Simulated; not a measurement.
## Tl2S: single-point calculation

The run: single-point calculation of Tl2S (Fm-3m, 3 atoms in the cell). Method and program: DFT LDA, scalar-relativistic, plane waves, PAW, no spin polarisation.

Figures and captions count atoms from 1; the log counts them from 0 in places.

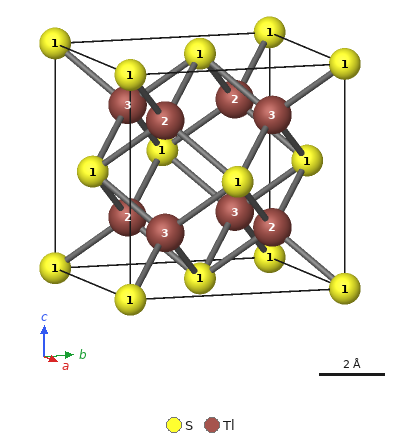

Figure 1. The structure as given in the input (ball-and-stick view of the cell 4 times as large as that of the calculation, set on its symmetry axes, seen slightly off an axis; atoms are numbered from 1 in the order of the input). Near neighbours in the crystal (not all of them lie inside the picture): S has 8 Tl at 3.05 Å; Tl has 4 S at 3.05 Å.

Input file:
```yaml
crystal:
  lattice:
    - [0.0, 3.5233285837, 3.5233285837]
    - [3.5233285837, 0.0, 3.5233285837]
    - [3.5233285837, 3.5233285837, 0.0]
  atoms:
    - { symbol: S, position: [0.0, 0.0, 0.0] }
    - { symbol: Tl, position: [0.25, 0.25, 0.25] }
    - { symbol: Tl, position: [0.75, 0.75, 0.75] }
basis:
  ecutwfc: 420
kpoints:
  mp_grid: { grid: [4, 4, 4] }
hamiltonian:
  xc: lda
scf:
  occupations: { method: gaussian, width: 0.05 }
output:
  forces: true
  stress: true
  eigenvalues: true
```

Run on 1 thread of Intel Xeon @ 2.50GHz (Skylake/Cascade Lake), 189 GiB of memory available, shared host.

Run as:
```bash
dft run input.yaml --threads 1 --pin off --max-ram 2560MiB --backend cpu --events-out ev --progress --plain --runs-dir out
```

Log:
```
Engine: dft, x86_64-unknown-linux-gnu
Pseudopotentials: kind: paw
Pseudopotential: S, paw, valence charge 6, recommended cutoff 420 eV (normal), S.paw
Pseudopotential: Tl, paw, valence charge 13, recommended cutoff 420 eV (normal), Tl.paw
Functional definition: SPW92
  exchange = slater_x
  correlation = pw_c
Crystal: 3 atoms, lattice volume = 87.476 Å³
Basis set: ecut = 420 eV, 1687 PW (Γ)
Bands: 20, of which v1, the nominal top of the filled ones, is band 16 counted from 1 (15 counted from 0)
Symmetry: 48 space group operations
Space group: Fm-3m (ITA 225), of the structure as read, at distance tolerance 4.4e-5 Å
k-points: 8 of 64
Non-local potential: S, projectors of the file, l = 0: 2, l = 1: 2, l = 2: 2
Non-local potential: Tl, projectors of the file, l = 0: 2, l = 1: 2, l = 2: 2, l = 3: 1
PAW form: soft (Blöchl's): semilocal exchange-correlation on the pseudo side does not see the compensation charge
PAW frozen core: S, regenerated for the run's functional, and the local potential with it (the file was generated under x = pbe(κ = 0.804, μ = 0.2195149727645171), c = pbe(β = 0.06672455060314922))
PAW frozen core: Tl, regenerated for the run's functional, and the local potential with it (the file was generated under x = pbe(κ = 0.804, μ = 0.2195149727645171), c = pbe(β = 0.06672455060314922))
PAW one-centre angular grid: S, 110 points (default); XC on 64 Gauss nodes
PAW one-centre angular grid: Tl, 590 points (default); XC on 64 Gauss nodes
Initial density: superposition of atomic densities (neutral atoms: chi_scale 0, normalization atom), corrected by the library's trained network
Initial wavefunctions: pseudopotential atomic-orbital guess
Functional: x = slater, c = lda
SCF iter   1: F=—  HF=-23163.157755 eV  |F-HF|=—  |Δ(HF+E_count)|=         —  Δρ=6.25e-3  dr2=5.37e-2  ethr=1.77e-3  ⟨swp⟩=5.4  Hψ=728  notcnv=0
preconditioner: auto → none  [insulator: Δε(μ)=0.469 eV  Ē_g=11.638 eV  σ=0.050 eV  W_gap=1.00  n_scr=14 (ndim 8)  ℏωp=22.5 eV  f_vac=0.063  D(μ)=0.00/eV (n_scr^D=0)  ε∞_Penn≈4.7]
SCF iter   2: F=—  HF=-23163.144458 eV  |F-HF|=—  |Δ(HF+E_count)|=   1.33e-2  Δρ=3.29e-3  dr2=1.67e-2  ethr=1.68e-4  ⟨swp⟩=2.4  Hψ=384  notcnv=0
SCF iter   3: F=—  HF=-23163.140173 eV  |F-HF|=—  |Δ(HF+E_count)|=   4.29e-3  Δρ=9.83e-4  dr2=8.72e-4  ethr=5.23e-5  ⟨swp⟩=2.0  Hψ=259  notcnv=0
SCF iter   4: F=—  HF=-23163.139956 eV  |F-HF|=—  |Δ(HF+E_count)|=   2.16e-4  Δρ=3.88e-4  dr2=6.83e-5  ethr=2.73e-6  ⟨swp⟩=1.6  Hψ=171  notcnv=0
SCF iter   5: F=—  HF=-23163.139935 eV  |F-HF|=—  |Δ(HF+E_count)|=   2.17e-5  Δρ=3.84e-5  dr2=5.95e-7  ethr=2.13e-7  ⟨swp⟩=2.1  Hψ=233  notcnv=0
SCF iter   6: F=-23163.139935 eV  HF=-23163.139935 eV  |F-HF|=4.15e-10  |Δ(HF+E_count)|=   4.11e-8  Δρ=1.82e-6  dr2=2.01e-9  ethr=3.13e-10  ⟨swp⟩=4.8  Hψ=662  notcnv=0
SCF 1 converged in 6 iterations: F = -23163.139935 eV  dr2 = 2.01e-9
  greatest PAW one-centre occupation: 0.964 electrons in one spin orbital (limit 2), on the Tl atom at site 2 (counted from 0), in its partial waves of l = 2
```

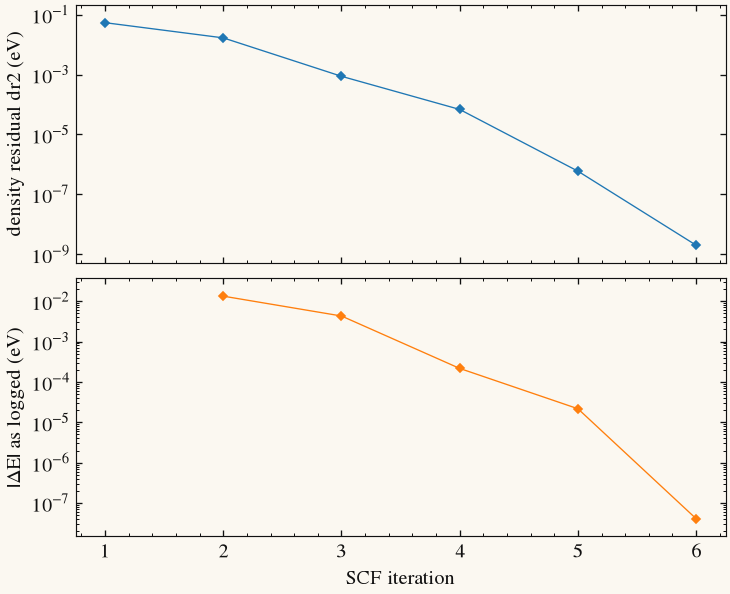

Figure 2. Convergence of the self-consistent field: density residual dr2 and size of the energy change against the SCF iteration. The residual falls at every step.

```
SCF converged after 6 iterations
Free energy (F): -23163.139935 eV
Harris-Foulkes:  -23163.139935 eV  (|F-HF|=4.15e-10)
Internal energy: -23163.139935 eV  (E = F + TS)
E sigma→0 (E₀):  -23163.139935 eV
Fermi energy:    7.616045 eV
--- Per-component energies (eV) ---
  E_band       = -45.838370
  E_kinetic    = 771.043306
  E_local      = -2168.461411  (includes V_loc(G=0)·N_el)
  E_nonlocal   = 673.410127
  E_hartree    = 801.302148
  E_xc         = -554.592292
  E_vxc        = -374.159101  (∫ρ·V_xc dr)
  E_paw        = -20301.723984  (= ΣΔE_a)
  E_vpaw       = -550.276182  (= ΣTr[D̂ρ^β])
  E_aug_tail   = 0.000065  (compensation charges beyond the density's cutoff)
  E_ewald      = -2383.987969
  E_core_change = -0.129924  (= ΣΔE_core)
  E_smearing   = -0.000000  (= −TS)
  E_closure    = 0.000000  (closes the sum)
  Σ components = -23163.139935   (vs F -23163.139935, Δ=0.00e0)
--- Forces (eV/Å), atoms counted from 1 ---
  atom   1  S     -0.00000000    -0.00000000     0.00000000
  atom   2  Tl    -0.00000000     0.00000000    -0.00000000
  atom   3  Tl    -0.00000000     0.00000000    -0.00000000
  max |Σ_I F_I| component: 3.70e-17 eV/Å
--- Stress (GPa, compression-positive) ---
        0.113517       0.000000      -0.000000
       -0.000000       0.113517       0.000000
       -0.000000       0.000000       0.113517
  P = ⅓ Tr σ = 0.1135 GPa (1.135 kbar)
--- Band table (eV; the first three rows and the last of 8) ---
  k-point 0: bands = ["-5.3337", "-4.0236", "-4.0236", "-3.9144", "-3.9144", "-3.9144", "-3.5326", "-3.5326", "-3.5326", "-3.3591", "-3.3591", "1.2468", "4.7219", "5.2952", "5.2952", "5.2952", "8.3672", "8.3672", "8.3672", "13.0551"]
  k-point 1: bands = ["-5.2465", "-3.9390", "-3.9390", "-3.8484", "-3.8484", "-3.7144", "-3.5770", "-3.5770", "-3.5504", "-3.4659", "-3.4659", "0.8593", "3.1040", "5.0055", "5.0055", "6.1399", "8.9926", "8.9926", "10.1096", "12.1444"]
  k-point 2: bands = ["-5.1723", "-3.7555", "-3.7555", "-3.7132", "-3.7132", "-3.6861", "-3.6861", "-3.6831", "-3.6760", "-3.6760", "-3.2872", "0.3419", "2.1111", "4.7915", "4.7915", "7.3950", "9.3192", "9.3192", "10.3739", "11.9080"]
  k-point 7: bands = ["-5.1536", "-3.8916", "-3.8916", "-3.8019", "-3.6814", "-3.6814", "-3.5958", "-3.5825", "-3.5627", "-3.5627", "-3.1884", "1.0239", "1.0239", "3.5994", "6.4586", "6.4586", "8.1763", "8.9036", "11.7775", "11.7775"]
```

Summary:

```tsv
quantity	value
outcome	converged
space group (tolerance 0.01 Å)	Fm-3m (225)
electrons treated	32
free energy	−23163.1399 eV
Fermi energy	7.616 eV
gap on the k-point mesh	0.44 eV
pressure	0.11 GPa
largest force (length of the vector)	under 0.001 eV/Å
wall time	2.8 s
peak memory	0.32 GiB
```

Notes:

Spin–orbit coupling is left out, which matters for Tl.
